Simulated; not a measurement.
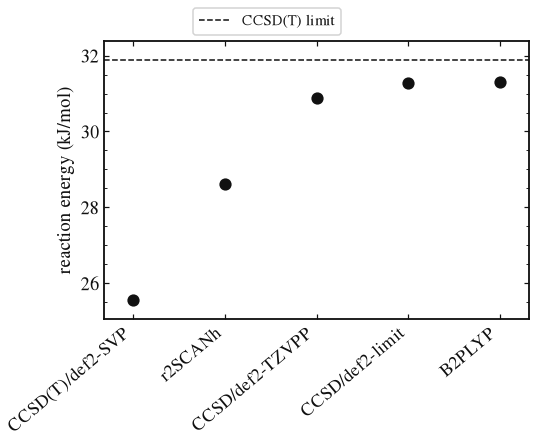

Electronic reaction energy of CH₇BSi (BC[SiH3]) → CH₇BSi (CB[SiH3]) (SMILES in brackets) at several levels (functionals in def2-TZVPP unless a basis is named), isolated molecules at PBE0-D4 triple-zeta geometries, minima by their frequencies, no zero-point or thermal terms. The line is frozen-core CCSD(T) at the basis limit (MP2 extrapolated from triple and quadruple zeta, plus CCSD(T) less MP2 in a smaller set). B2PLYP holds a correlation term that converges slowly with the basis, so part of the distance to the limit is basis error. No dispersion term is added to B2PLYP. The distance of CCSD(T)/def2-SVP and CCSD/def2-TZVPP to the limit includes basis error.

Question: What do zero-point energy and temperature add?

Answer: Zero-point change 0.0 kJ/mol; at 298.15 K and 1 bar the CCSD(T) limit plus thermal terms gives an enthalpy of reaction of 33.1 and a free energy of 29.3 kJ/mol (harmonic PBE0-D4 modes, ideal gas).

Question: Give the values.

Answer:
```csv
level,kJ/mol,less CCSD(T) limit
CCSD(T)/def2-SVP,25.6,−6.3
r2SCANh,28.6,−3.3
CCSD/def2-TZVPP,30.9,−1.0
CCSD/def2-limit,31.3,−0.6
B2PLYP,31.3,−0.6
CCSD(T) limit,31.9,0.0
```
